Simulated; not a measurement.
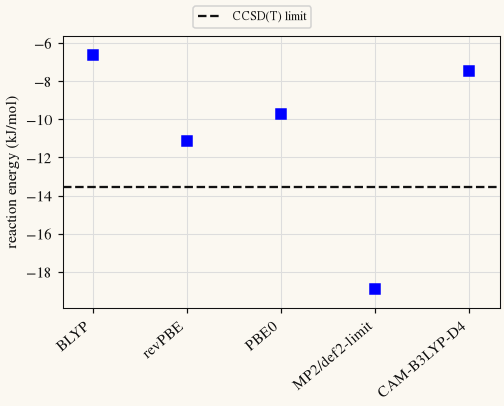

Electronic reaction energy of C₂H₇NS (CNCS) + SiH₄S ([SiH3]S) → CH₆S₂Si ([SiH3]SCS) + CH₅N (CN) (SMILES in brackets) at several levels (functionals in def2-TZVPP unless a basis is named), isolated molecules at PBE0-D4 triple-zeta geometries, minima by their frequencies, no zero-point or thermal terms. The line is frozen-core CCSD(T) at the basis limit (MP2 extrapolated from triple and quadruple zeta, plus CCSD(T) less MP2 in a smaller set). No dispersion term is added to BLYP, revPBE and PBE0. The limit lies 4.5 kJ/mol from CCSD(T)/def2-TZVPP, so the line itself is uncertain by a part of that.

### Which level comes closest to the line (CCSD(T) limit), and which misses most?

Closest revPBE (−11.2 kJ/mol), against −13.6 kJ/mol; farthest BLYP (−6.6 kJ/mol).

### What range do the values span, the line included?

From −18.9 kJ/mol (MP2/def2-limit) to −6.6 kJ/mol (BLYP).

Caveats: one conformer of each flexible molecule.
